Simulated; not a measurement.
**CHI2: rigid scan of one bond length in Python**

How does the energy of CHI2 change as one bond is stretched? The task is a rigid scan of one bond length, for CHI2. SMILES: I[CH]I.

All numbers are computed with an electronic-structure code through its Python package. Level of theory: B3LYP/def2-SVP.

## (1) The structure

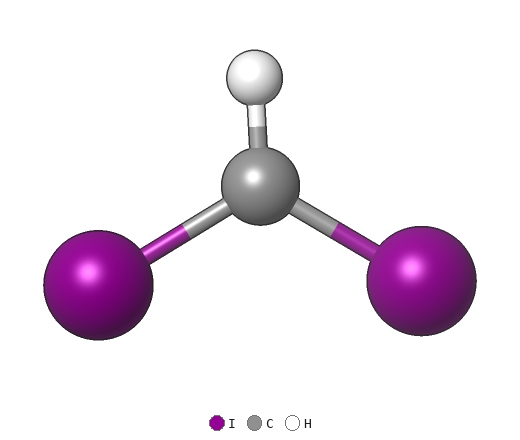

The structure that the script starts from, seen from a chosen angle (iodine purple, carbon grey, hydrogen white).

The script holds or builds the structure itself.

## (2) The script

scan_chi2.py

```python
'''Potential curve of CHI2 along one bond.'''

import dft as az
import numpy as np


def main() -> None:
    chi2 = (
        az.Crystal.molecule()
        .atom('I', (-1.7128, 0.1668, -0.7269))
        .atom('C', (0.1222, 0.1845, -0.0166))
        .atom('I', (0.8321, -1.4997, 0.7993))
        .atom('H', (0.8141, 1.0881, -0.076))
    )

    symbols = [site.symbol for site in chi2.cartesian_sites]
    start = np.array([site.position_ang for site in chi2.cartesian_sites])
    axis = (start[0] - start[1]) / np.linalg.norm(start[0] - start[1])
    moving = [0]
    lengths, energies = [1.732, 1.81, 1.889, 1.968, 2.046, 2.125, 2.204, 2.322], []
    for length in lengths:
        xyz = start.copy()
        xyz[moving] += (length - np.linalg.norm(start[0] - start[1])) * axis
        point = az.Crystal.molecule()
        for symbol, place in zip(symbols, xyz):
            point = point.atom(symbol, place.tolist())
        model = (
            point.calculation()
            .basis(gaussian='def2-SVP')
            .functional('b3lyp')
            .spin('collinear', total=1)
            .accuracy('medium')
            .scf(lower_state_search='light')
        )
        rep = model.run(threads=1, backend='cpu').report
        energies.append(rep['free_energy_ev'])
        print(f'r = {length:6.3f} A  E = {energies[-1]:.5f} eV  <S^2> = {abs(rep["mean_field"]["state"]["spin_squared"]):.3f}')

    # quartic fit about the minimum
    fit = np.polynomial.Polynomial.fit(lengths, np.array(energies) - min(energies), 4).convert()
    roots = [r.real for r in fit.deriv().roots() if abs(r.imag) < 1e-9 and fit.deriv(2)(r.real) > 0]
    r_e = min(roots, key=lambda r: abs(r - lengths[int(np.argmin(energies))]))
    print(f'minimum of the fit at {r_e:.4f} A, force constant {fit.deriv(2)(r_e):.2f} eV/A^2')


if __name__ == '__main__':
    main()
```

## (3) The input behind the calls

The engine receives this input (first run):

```yaml
crystal:
  periodic: [false, false, false]
  atoms:
    - { symbol: I, position_ang: [-1.4929492923336392, 0.16892063080419323, -0.6417992056373754] }
    - { symbol: C, position_ang: [0.1222, 0.1845, -0.0166] }
    - { symbol: I, position_ang: [0.8321, -1.4997, 0.7993] }
    - { symbol: H, position_ang: [0.8141, 1.0881, -0.076] }
accuracy: medium
basis:
  gaussian:
    orbitals: def2-SVP
hamiltonian:
  xc: b3lyp
magnetization:
  spin_polarized: true
  initial_magnetization: 1.0
scf:
  lower_state_search: light
```

## (4) The run

The run is started by

```
$ python scan_chi2.py
```

Output:

```text
r =  1.732 A  E = -17255.43003 eV  <S^2> = 0.754
r =  1.810 A  E = -17256.25514 eV  <S^2> = 0.755
r =  1.889 A  E = -17256.76748 eV  <S^2> = 0.755
r =  1.968 A  E = -17257.04653 eV  <S^2> = 0.755
r =  2.046 A  E = -17257.15935 eV  <S^2> = 0.756
r =  2.125 A  E = -17257.15787 eV  <S^2> = 0.756
r =  2.204 A  E = -17257.07592 eV  <S^2> = 0.757
r =  2.322 A  E = -17256.85891 eV  <S^2> = 0.759
minimum of the fit at 2.0826 A, force constant 15.12 eV/A^2
```

Run time: 35 s. Hardware: 1 thread of Arm Neoverse V1, shared host; peak memory 0.28 GiB.

## (5) What changed from run to run

The engine's inputs for some of the other runs:

Run 3, against run 1:

```diff
@@ -4 +4 @@
-    - { symbol: I, position_ang: [-1.4929492923336392, 0.16892063080419323, -0.6417992056373754] }
+    - { symbol: I, position_ang: [-1.6393571669851297, 0.16750841315769113, -0.6984714200051976] }
```

Run 4, against run 1:

```diff
@@ -4 +4 @@
-    - { symbol: I, position_ang: [-1.4929492923336392, 0.16892063080419323, -0.6417992056373754] }
+    - { symbol: I, position_ang: [-1.7130273714275992, 0.16679780682601172, -0.7269880119482418] }
```

Run 6, against run 1:

```diff
@@ -4 +4 @@
-    - { symbol: I, position_ang: [-1.4929492923336392, 0.16892063080419323, -0.6417992056373754] }
+    - { symbol: I, position_ang: [-1.8594352460790897, 0.1653855891795096, -0.7836602263160639] }
```

## (6) Run by run

The 8 runs, in the order started:

| run | distance (Å) | energy from run 5 (eV) | <S²> | SCF cycles | CPU time (s) |
| --- | --- | --- | --- | --- | --- |
| 1 | 1.73 | 1.7293 | 0.75 | 17 | 4.3 |
| 2 | 1.81 | 0.9042 | 0.75 | 17 | 4.8 |
| 3 | 1.89 | 0.3919 | 0.75 | 17 | 4.2 |
| 4 | 1.97 | 0.1128 | 0.76 | 17 | 4 |
| 5 | 2.05 | 0.0000 | 0.76 | 17 | 4.4 |
| 6 | 2.12 | 0.0015 | 0.76 | 19 | 4.1 |
| 7 | 2.20 | 0.0834 | 0.76 | 19 | 4.3 |
| 8 | 2.32 | 0.3004 | 0.76 | 21 | 4.6 |

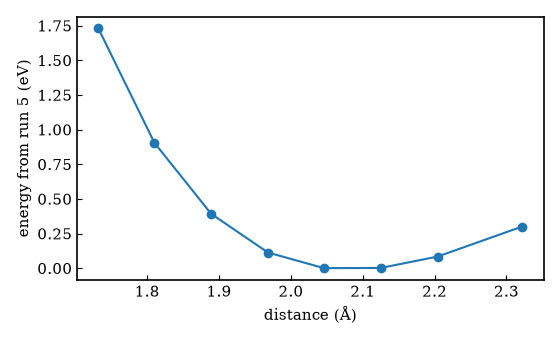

Energy against distance; lines join the points.

## (7) Outcome

```
                        quantity     value
bond length at the fit's minimum  2.0826 Å
                   runs compared         8
                 range of energy  1.729 eV
      lowest point, distance (Å)      2.05
```

What this shows: The curve has its lowest point inside the range, at 2.05. The ends stand 1.73 and 0.3 eV above it. The distance scanned is the script's pair 1, 0. Notes:
- The rest of the molecule is held rigid at a force-field or estimated start geometry, and the basis set is modest; single-reference methods fail as a bond breaks.
- def2 sets replace the cores of elements past krypton by effective core potentials.
- The species is open-shell (spin multiplicity 2).
- b3lyp holds the VWN-RPA fit, as in Gaussian; the form of ORCA and Turbomole is b3lyp5.
